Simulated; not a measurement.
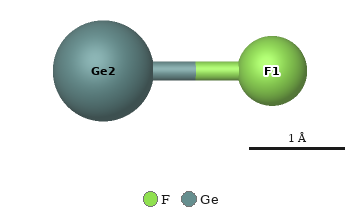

Figure 1. The starting structure (ball-and-stick view, seen on its broad side; atoms are numbered from 1 in the order of the input). Sticks mark near contacts.

Run report: GeF, geometry relaxation

- system: GeF, multiplicity 2
- method: UKS PBE0-D4/def2-TZVPP

Figures and captions count atoms from 1; the log counts them from 0 in places.

## Input file
```yaml
crystal:
  periodic: [false, false, false]
  atoms:
    - { symbol: F, position_ang: [0.0, 0.0, 0.0251182] }
    - { symbol: Ge, position_ang: [0.0, 0.0, 1.8028518] }
magnetization:
  spin_polarized: true
  initial_magnetization: 1
basis:
  gaussian: { orbitals: def2-TZVPP }
hamiltonian:
  xc: pbe0
  dispersion: d4
relax:
  f_tol: 0.002
  max_steps: 150
```

Hardware: 2 threads of Arm Neoverse V1, 112 GiB of memory available, shared host.

Command:
```bash
dft run input.yaml --threads 2 --pin off --max-ram 5120MiB --backend cpu --events-out ev --progress --plain --runs-dir out
```

## Log
```
The last accepted step is kept in [file] (removed where the run ends without a failure and the disk answers)
Engine: dft, aarch64-unknown-linux-gnu
Functional definition: PBE0
  parameter a = 0.25
  parameter kappa = 0.804
  parameter beta = 0.06672455060314922
  exchange = (1 - a)*pbe_x(kappa = kappa, mu = beta*pi^2/3) + a*exact_x
  correlation = pbe_c(beta = beta)
557 factors; their error is unknown
mean field evaluation 1: about -59223.7029 eV, gradient 2.7e1 eV
mean field evaluation 2: about -59209.1864 eV, gradient 7.3e1 eV
mean field evaluation 4: about -59225.9186 eV, gradient 1.8e0 eV
mean field evaluation 8: about -59226.2124 eV, gradient 2.3e-2 eV
mean field evaluation 16: about -59226.2124 eV, gradient 2.0e-5 eV
mean field -59226.21241343 eV, -2176.5231612251 hartree, gradient 2.0e-5 eV, S^2 0.754284; 0 other end points of the search recorded, 0 dependent functions left out
the calculation of the forces begins
reference -59226.21243156 eV, -2176.5231618913 hartree; 21, 20 occupied and 58, 59 virtual orbitals, 557 factors
relax step   1: F+E_penalty+E_count = -59226.22678229 eV  Δ(F+E_penalty+E_count) = +0.000e0 eV  max|allowed force component| = 5.162e-1 eV/Å  Δτ_max = 0.0000 Å  (30 SCF iters, accepted)
these checks for a lower state are left out or cut short: starts, cluster_reference, orbital_swaps, neighbouring_geometries, increment
557 factors; their error is unknown
mean field -59226.21670308 eV, -2176.5233188665 hartree, gradient 1.5e-5 eV, S^2 0.754297; 0 other end points of the search recorded, 0 dependent functions left out
the calculation of the forces begins
reference -59226.21672125 eV, -2176.5233195344 hartree; 21, 20 occupied and 58, 59 virtual orbitals, 557 factors
relax step   2: F+E_penalty+E_count = -59226.23107932 eV  Δ(F+E_penalty+E_count) = -4.297e-3 eV  max|allowed force component| = 2.682e-1 eV/Å  Δτ_max = 0.0055 Å  (31 SCF iters, accepted)
these checks for a lower state are left out or cut short: starts, cluster_reference, orbital_swaps, neighbouring_geometries, increment
557 factors; their error is unknown
mean field evaluation 32: about -59226.2182 eV, gradient 1.5e-5 eV
mean field -59226.21819843 eV, -2176.5233738198 hartree, gradient 1.5e-5 eV, S^2 0.754310; 0 other end points of the search recorded, 0 dependent functions left out
the calculation of the forces begins
reference -59226.21821666 eV, -2176.5233744895 hartree; 21, 20 occupied and 58, 59 virtual orbitals, 557 factors
relax step   3: F+E_penalty+E_count = -59226.23258263 eV  Δ(F+E_penalty+E_count) = -1.503e-3 eV  max|allowed force component| = 1.134e-2 eV/Å  Δτ_max = 0.0058 Å  (31 SCF iters, accepted)
these checks for a lower state are left out or cut short: starts, cluster_reference, orbital_swaps, neighbouring_geometries, increment
557 factors; their error is unknown
mean field -59226.21820133 eV, -2176.5233739264 hartree, gradient 3.5e-5 eV, S^2 0.754310; 0 other end points of the search recorded, 0 dependent functions left out
the calculation of the forces begins
reference -59226.21821955 eV, -2176.5233745960 hartree; 21, 20 occupied and 58, 59 virtual orbitals, 557 factors
relax step   4: F+E_penalty+E_count = -59226.23258521 eV  Δ(F+E_penalty+E_count) = -2.581e-6 eV  max|allowed force component| = 1.101e-4 eV/Å  Δτ_max = 0.0002 Å  (21 SCF iters, accepted)
```

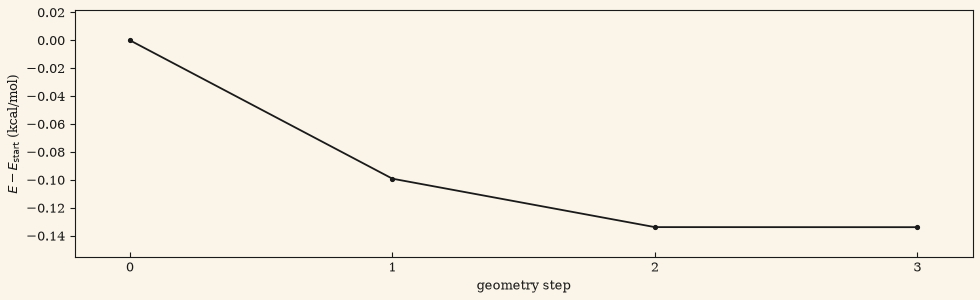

Figure 2. Progress of the relaxation, step by step (the first geometry is step 0 here and step 1 in the log). After 3 geometry steps the energy has fallen by 0.13 kcal/mol. Largest force component: 0.52 eV/Å at the start, 0.00011 eV/Å at the end. The largest moves after the best rigid fit, 0.011 Å, are those of F1 and Ge2. By element the largest moves are Ge 0.011 Å, F 0.011 Å. Distances before and after: F1–Ge2 1.778 → 1.756 Å. (Atoms are counted from 1 in the order of the input.)

```
557 factors; their error is unknown
mean field -59226.21820133 eV, -2176.5233739264 hartree, gradient 3.5e-5 eV, S^2 0.754310; 1 other end points of the search recorded, 0 dependent functions left out
the calculation of the forces begins
reference -59226.21821955 eV, -2176.5233745960 hartree; 21, 20 occupied and 58, 59 virtual orbitals, 557 factors
Total energy: -59226.23260343 eV, -2176.5239031937 hartree
Atom 0 at    -0.000000    -0.000000     0.036137 Å, force     0.000000     0.000000     0.000110 eV/Å
Atom 1 at     0.000000     0.000000     1.791833 Å, force    -0.000000    -0.000000    -0.000110 eV/Å
Dipole moment:    -0.000000     0.000000     0.377156 e Å
```

## Trajectory as extended XYZ (Å, eV, eV/Å), 4 frames, from step=1 to step=4
```
2
Properties=species:S:1:pos:R:3:forces:R:3 step=1 energy=-59226.22678
F     0.0000    0.0000    0.0251    0.0000   0.0000   0.5162
Ge    0.0000    0.0000    1.8029    0.0000   0.0000  -0.5162
2
Properties=species:S:1:pos:R:3:forces:R:3 step=2 energy=-59226.23108
F     0.0000    0.0000    0.0306    0.0000   0.0000   0.2682
Ge    0.0000    0.0000    1.7974    0.0000   0.0000  -0.2682
2
Properties=species:S:1:pos:R:3:forces:R:3 step=3 energy=-59226.23258
F     0.0000    0.0000    0.0364    0.0000   0.0000  -0.0113
Ge    0.0000    0.0000    1.7916    0.0000   0.0000   0.0113
2
Properties=species:S:1:pos:R:3:forces:R:3 step=4 energy=-59226.23258
F     0.0000    0.0000    0.0361    0.0000   0.0000   0.0001
Ge    0.0000    0.0000    1.7918    0.0000   0.0000  -0.0001
```

## Key numbers

```csv
quantity,value
outcome,converged
total energy,−59226.2326 eV
mean-field energy,−59226.2182 eV
⟨S²⟩,0.754
SCF solution under orbital rotations,stable
largest force (length of the vector) at the end,under 0.001 eV/Å
wall time,5.8 s (CPU time 11 s)
peak memory,0.15 GiB
```
